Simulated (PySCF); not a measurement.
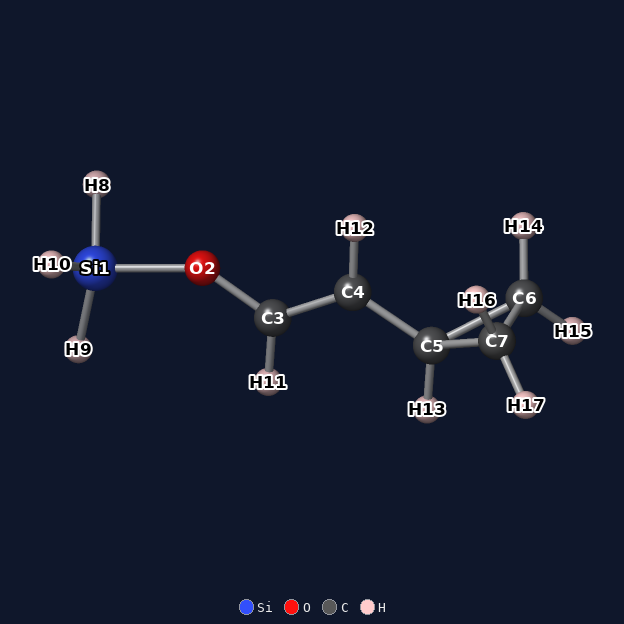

Charge +1, doublet. The computed structure is the end point of a GFN2-xTB optimisation. No frequency run is at hand to confirm it as a minimum. Method: UKS B3LYP, pcH-1 on C H O Si, non-relativistic (PySCF 2.14.0). Fermi-contact and spin-dipolar terms alone, no spin-orbit part.

Which nucleus has the largest dipolar (anisotropic) hyperfine coupling?

17O at O2: principal values −69.7, 34.4, 35.3 MHz.

List the isotropic and dipolar parts for the nuclei with the largest dipolar parts, one of each equivalent set. Atoms whose distances differ by more than 0.02 Å in this geometry are listed apart.

| atom | isotope | a_iso (MHz) | dipolar part (MHz) |
| --- | --- | --- | --- |
| O2 | 17O | −20.9 | −69.7, 34.4, 35.3 |
| C4 | 13C | 12.5 | −28.4, −25.6, 54.0 |
| C3 | 13C | 2.9 | −24.1, −21.1, 45.2 |
| C5 | 13C | −10.5 | −13.0, −10.6, 23.6 |
| C6 | 13C | 15.9 | −11.0, −10.5, 21.6 |
| H12 | 1H | −21.5 | −11.3, −4.1, 15.4 |
| H11 | 1H | −20.2 | −10.8, −4.0, 14.8 |
| H13 | 1H | −7.2 | −3.9, −3.1, 7.0 |

The geometry is semi-empirical. Around Si such bond lengths and angles can be off by a tenth of an ångström or more and by several degrees, and values that hang on the shape move with them.

The PySCF run behind this (17 atoms in its input) needed 89 s on one thread of Arm Neoverse V1, with a peak memory of 1 GiB. The host was shared with other jobs, which can slow a run.
